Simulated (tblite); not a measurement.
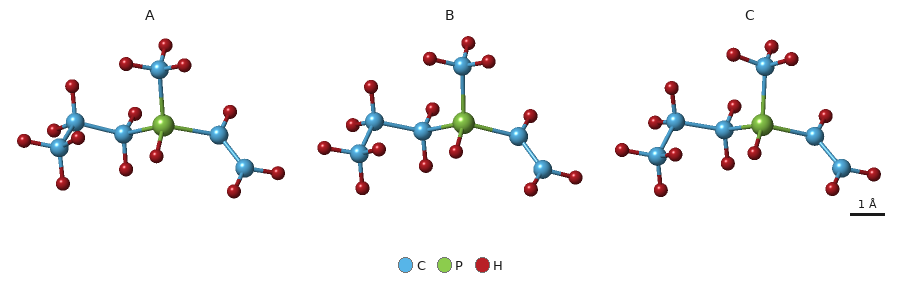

3 geometries from one relaxation of C$_{6}$H$_{14}$P (charge +1), in shuffled order. The picture is a ball-and-stick view, seen face on.

Method: tblite 0.8.0, GFN2-xTB geometry optimisation, gas phase. 

### Order the frames from highest to lowest energy.

C, B, A. They are steps 0, 48, 117, at +6.34 kcal/mol, +0.40 kcal/mol relative to the last. An H atom moves most after the best rigid fit: 0.51 Å. By element the largest moves are H 0.51 Å, C 0.29 Å, P 0.17 Å. Near-neighbour distances that change, for instance: C–P 1.777 → 1.805 Å, H–P 1.405 → 1.377 Å, C–P 1.767 → 1.792 Å, C–P 1.796 → 1.819 Å. Among the angles between lasting bonds that change: C–P–H 116.7° → 109.1°, C–P–C 104.8° → 111.7°, C–P–C 103.1° → 110.0°. The energy falls by 6.34 kcal/mol in 117 geometry steps.

Run time: the GFN2-xTB geometry optimisation behind this (21 atoms in its input) took 0.85 s of wall time on one thread of Arm Neoverse V1, with a peak memory of 0.18 GiB. The host was shared with other jobs.
